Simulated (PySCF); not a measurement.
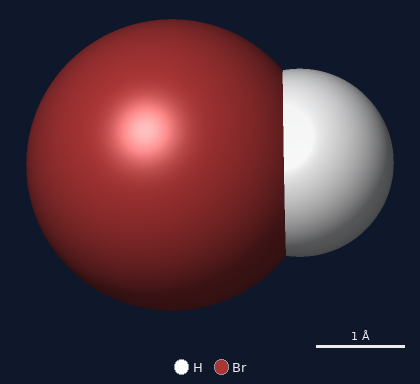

A diatomic species, drawn at its PBE/3-21G bond length. The species is neutral and a spin singlet. Program: PySCF 2.14.0; non-relativistic.

Give the equilibrium distance, the harmonic wavenumber and the dissociation energy to ground-configuration atoms with HF/3-21G; PBE/3-21G; SCS-MP2/3-21G; wB97X/3-21G.

The species is HBr.

```tsv
level	r_e (Å)	ω_e (cm⁻¹)	D_e (eV)
HF/3-21G	1.432	2471	2.29
PBE/3-21G	1.466	2271	3.64
SCS-MP2/3-21G	1.453	2324	2.91
wB97X/3-21G	1.443	2425	3.48
```
